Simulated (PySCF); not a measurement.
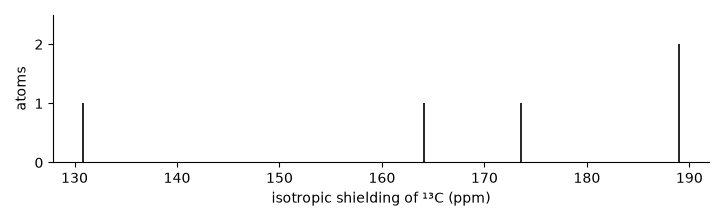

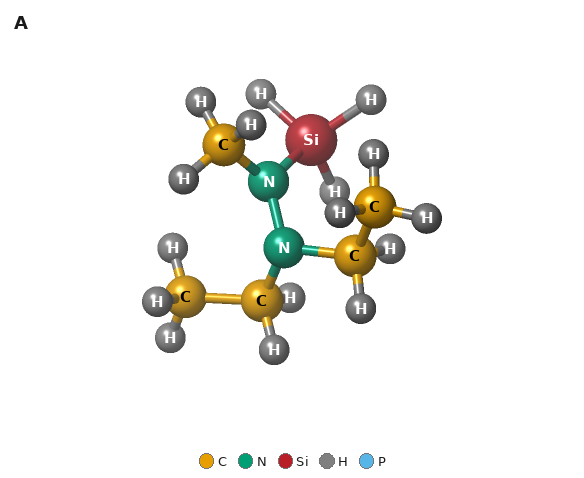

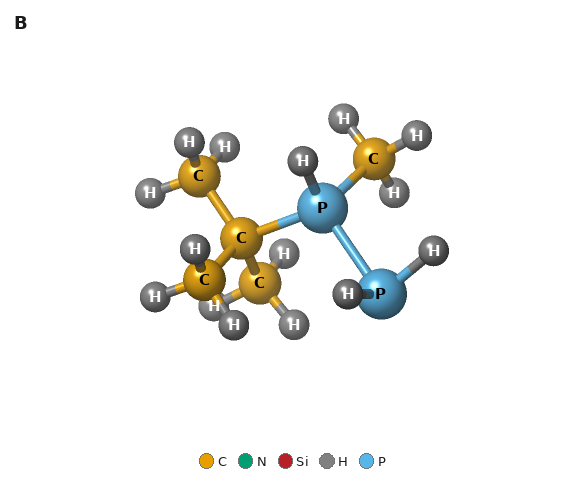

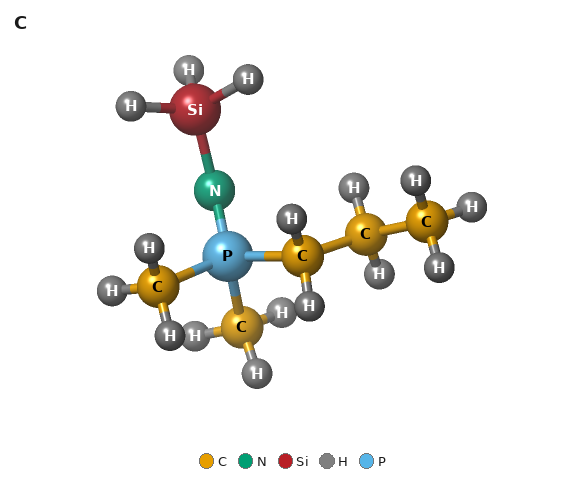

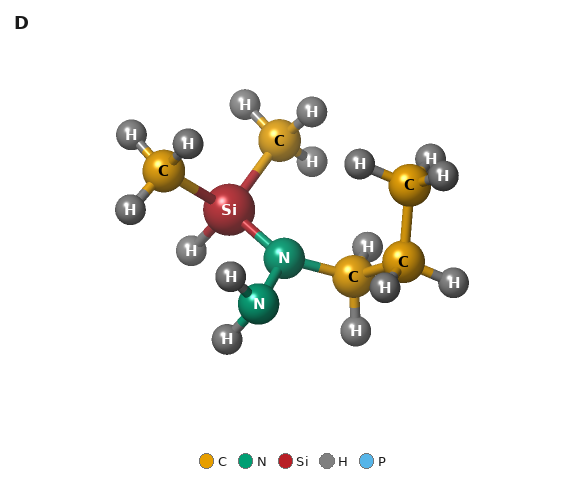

The sticks are computed shieldings of one of the molecules, for one fixed geometry (GFN2-xTB) with near-equal lines merged to their mean. Low shielding means a high chemical shift. Method: GIAO PBE0/pcSseg-1 NMR shielding, non-relativistic, gas phase (PySCF 2.14.0).

Match the spectrum to a structure.

Answer. D, `CCCN(N)[SiH](C)C`. Its 5 C atoms give lines at 130.8, 164.1, 173.6, 189.0 (2 atoms) ppm.

The geometry is semi-empirical. Around P, Si such bond lengths and angles can be off by a tenth of an ångström or more and by several degrees, and values that hang on the shape move with them.

Cost: 4 timed runs behind this (PBE0/pcSseg-1 NMR shielding; inputs of 22 to 24 atoms) took 45 to 57 s of wall time each, on one thread of Arm Neoverse V1. The hosts were shared with other jobs, which can slow a run.
